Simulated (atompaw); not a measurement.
Ac: pseudopotential generation

System: actinium (Ac, Z = 89), core [Xe] 4f14 5d10 6s2, reference valence 6p6 6d1 7s2 7p0, valence charge 9.
Method: PAW (atompaw) potential, PBEsol, scalar-relativistic, made with atompaw 4.2.0.5.

**The input**
```
Ac 89
GGA-PBESOL scalarrelativistic loggrid 2001 logderivrange -3 5 201
7 7 6 4 0 0
7 1 0
6 2 1
0 0 0
c
c
c
c
c
c
v
c
c
c
c
v
v
c
c
c
v
c
3
3.00 2.55 2.70 1.75
y
0.55
n
n
y
0.15
n
y
0.3
n
custom rrkj gramschmidtortho sinc
4 -0.5 vpsmatchnc
3.00
3.00
2.10
3.00
3.00
3.00
3.00
```

The lines that ask for output files, and the closing END, are left off the end of the input.

Hardware: 1 CPU thread, shared host.

Command:
```bash
atompaw < Ac.input > Ac.log
```

**The program's output**
```
 Completed calculations for Ac (AE)

 Exchange-correlation type: GGA, Perdew-Burke-Ernzerhof modified (PBEsol)

 Radial integration grid is logarithmic
 r0 =   7.7773785E-05 h =   6.9218669E-03   n =      2001 rmax =   8.0000000E+01

 Scalar relativistic calculation

 AEatom converged in  51 iterations
   nz     =  89.00
   delta  =       4.146931921684E-14

 All Electron Orbital energies:
  n  l      occupancy      energy
  1  0      2.0000000E+00 -7.8709398E+03
  2  0      2.0000000E+00 -1.4530496E+03
  3  0      2.0000000E+00 -3.6232982E+02
  4  0      2.0000000E+00 -9.0000160E+01
  5  0      2.0000000E+00 -1.9312186E+01
  6  0      2.0000000E+00 -2.9875619E+00
  7  0      2.0000000E+00 -2.9211166E-01
  2  1      6.0000000E+00 -1.2197390E+03
  3  1      6.0000000E+00 -2.9702817E+02
  4  1      6.0000000E+00 -6.8651299E+01
  5  1      6.0000000E+00 -1.2866783E+01
  6  1      6.0000000E+00 -1.4802344E+00
  7  1      0.0000000E+00 -8.5585828E-02
  3  2      1.0000000E+01 -2.3760717E+02
  4  2      1.0000000E+01 -4.6232724E+01
  5  2      1.0000000E+01 -5.8872521E+00
  6  2      1.0000000E+00 -1.6684126E-01
  4  3      1.4000000E+01 -2.2107463E+01

 Total energy
   Total                    :   -51394.88885907258373

 ---
 Completed calculations for Ac (SC)

 Exchange-correlation type: GGA, Perdew-Burke-Ernzerhof modified (PBEsol)

 Radial integration grid is logarithmic
 r0 =   7.7773785E-05 h =   6.9218669E-03   n =      2001 rmax =   8.0000000E+01

 Scalar relativistic calculation

 SCatom converged in   4 iterations
   nz     =  89.00
   delta  =       1.372158432390E-14

 Valence Electron Orbital energies:
  n  l      occupancy      energy
   7  0      2.0000000E+00 -2.9211166E-01
   6  1      6.0000000E+00 -1.4802344E+00
   7  1      0.0000000E+00 -8.5585828E-02
   6  2      1.0000000E+00 -1.6684126E-01

 Total energy
   Total                    :   -51394.88885904806375
   Valence                  :     -904.64455916488328

 PAW parameters:
       lmax =            3
         rc =    3.0072825035512536
        irc =         1527
   rc_shape =    2.5646690553630349
    rc_vloc =    2.7106975915462832
    rc_core =    1.7526215910897351
   Vloc: VPS match (norm-conservation) with l= 4;e=  -5.0000E-01
   Projector type: RRKJ pseudization + Gram-Schmidt ortho.
   Sinc^2 compensation charge shape zeroed at   2.5647E+00

 Number of basis functions     7
 No.   n  nodes  l      Energy         Cp coeff         Occ
  1    7    6    0   -0.2921117E+00  0.1000000E+01  0.2000000E+01
  2  999    7    0    0.5500000E+00  0.6588151E+00  0.0000000E+00
  3    6    4    1   -0.1480234E+01  0.1000000E+01  0.6000000E+01
  4    7    5    1   -0.8558583E-01 -0.6769696E-01  0.0000000E+00
  5    6    3    2   -0.1668413E+00  0.1000000E+01  0.1000000E+01
  6  999    4    2    0.1500000E+00  0.2788360E-02  0.0000000E+00
  7  999    1    3    0.3000000E+00  0.1000000E+01  0.0000000E+00

 Eigenvalues of overlap operator (in the basis of projectors):
    1       -1.22991278E-01
    2       -6.08990783E-02
    3        7.98026327E-02
    4        3.37369307E-01
    5        3.13566278E+00
    6        3.74130646E+00
    7        9.50972890E+00

The overlap operator has at least one negative eigenvalue!
It might be not positive definite...
Program is stopping.
This probably means that your projectors are too similar
or that your PAW basis is incomplete.
Advice: try to change your input parameters (f.i. : reference energies).
```

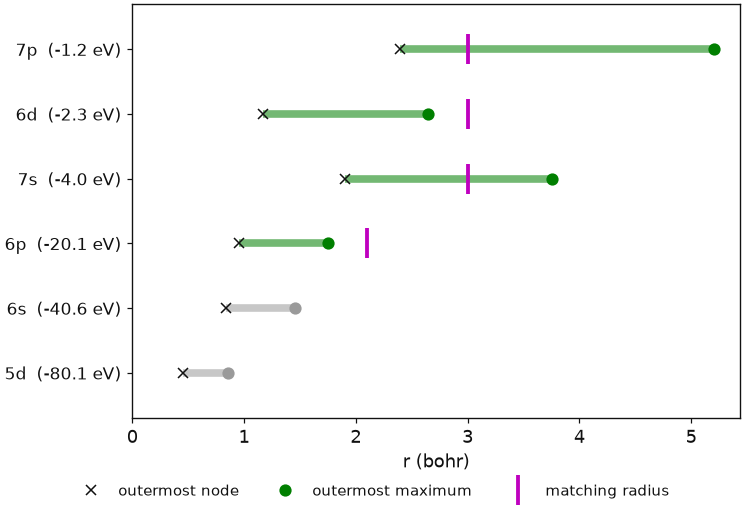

Figure 1. Outer shells of the all-electron reference atom: each bar runs from the outermost node (or the nucleus) to the outermost maximum of u(r); the tick is the radius chosen for the pseudo-wave. Shells without a tick have no pseudo-wave of their own. Levels, nodes and maxima are from ld1.x, scalar-relativistic.

- Radii against the shells: 6p: 2.10 bohr, outside the maximum; 7s: 3.00 bohr, between node and maximum; 6d: 3.00 bohr, outside the maximum; 7p: 3.00 bohr, between node and maximum.

**What the run reported**

- outcome: ended with an error
- wall time: 24 s

**Diagnosis**

The generator stopped with the message “atompaw: The overlap operator has at least one negative eigenvalue!”. In words: the overlap operator built from these waves and projectors is not positive definite.
